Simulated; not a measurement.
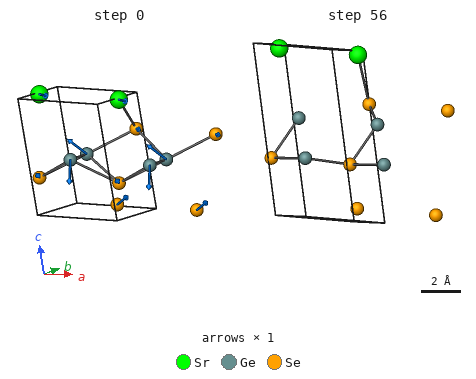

The structure of a crystal of SrGe$_{2}$Se$_{3}$ (built on the CeAl2Cu3-65 type type) before (left) and after (right) a relaxation, at one scale. The blue arrows give the displacements (the part carried along by the change of the cell is left out), at their true length.

A ball-and-stick model of the cell of the calculation, reduced to other axes, repeated 2 × 1 × 1 with one cell outlined, seen slightly off an axis. Lengths and directions refer to the drawn axes.

Case: shaken.

Method: DFT, PBEsol, plane waves, PAW.

Input file:
```yaml
crystal:
  lattice:
    - [2.5165979444, -6.3501591947, -0.0378976444]
    - [2.5100693414, 6.3475155079, -0.0003601656]
    - [-0.0340691999, 0.0135361971, 4.4903173417]
  atoms:
    - { symbol: Sr, position: [0.4899946169, 0.4770402483, -0.0138085544] }
    - { symbol: Ge, position: [-0.0238696963, 0.474639762, 0.4751980892] }
    - { symbol: Ge, position: [0.512240818, 0.0110320975, 0.4978594044] }
    - { symbol: Se, position: [0.1378126477, 0.8378518435, 0.0116072029] }
    - { symbol: Se, position: [0.8342787567, 0.1410137175, -0.0187199788] }
    - { symbol: Se, position: [0.0114881504, 0.0248196986, 0.4822907565] }
kpoints:
  mp_grid: { grid: [4, 4, 4] }
hamiltonian:
  xc: pbesol
scf:
  occupations: { method: fermi_dirac, width: 0.05 }
relax:
  f_tol: 0.01
  cell: {}
  max_steps: 120
```

Run as
```bash
dft run input.yaml --threads 2 --pin off --max-ram 2211MiB --backend cpu --events-out ev --progress --plain --runs-dir out
```

**Summarise the run.**

Over 49 accepted moves (56 points after the start) the energy falls by 2.385 eV per cell of the calculation. The largest force component goes from 1.9 to 0.0021 eV/Å. Pressure: 1.72 GPa at the start and 0.00 GPa at the end. The line search rejected the trial steps at points 4, 15, 20, 36 of the run. The SCF was repeated 3 times at an unchanged geometry on a basis and grid sized afresh for the cell, which shifted the energy by 40.5 meV per cell of the calculation at most. The largest move relative to the cell is that of Ge2, 1.73 Å along [1 −3 −1]. Largest moves by element: Ge 1.73 Å, Se 1.20 Å, Sr 0.92 Å. The drawn cell changes as follows: a 4.490 → 4.430 Å (−1.4 %), b 5.027 → 3.900 Å (−22.4 %), c 6.826 → 9.609 Å (+40.8 %), α 111.5° → 114.0°, β 90.0° → 91.6°, γ 90.9° → 90.0°; the volume changes by +5.8 %. Some distances before and after: Ge2–Se6 5.039 → 2.510 Å, Ge2–Se5 4.624 → 2.575 Å, Ge3–Se4 4.478 → 2.598 Å, Sr1–Se5 3.245 → 5.009 Å. New bonds form, among them: Ge2–Se5 (4.62 → 2.58 Å), Ge2–Se6 (5.04 → 2.51 Å), Ge3–Se4 (another periodic image) (4.48 → 2.60 Å). Bonds break, among them: Ge2–Ge3 (2.33 → 3.12 Å), Ge3–Se4 (2.86 → 3.73 Å), Ge3–Se5 (2.88 → 3.75 Å), Sr1–Se5 (3.25 → 5.01 Å). Bond angles that change, for instance: Sr1–Se4–Sr1 108.0° → 75.8°, Sr1–Se6–Sr1 172.8° → 149.3°, Ge2–Se5–Ge3 127.5° → 107.0°. The space group (tolerance 0.01 Å) goes from P1 (No. 1) to Pm (No. 6). Cost: 21 min on 2 threads of Arm Neoverse N1 (shared host), peak memory 0.64 GiB.
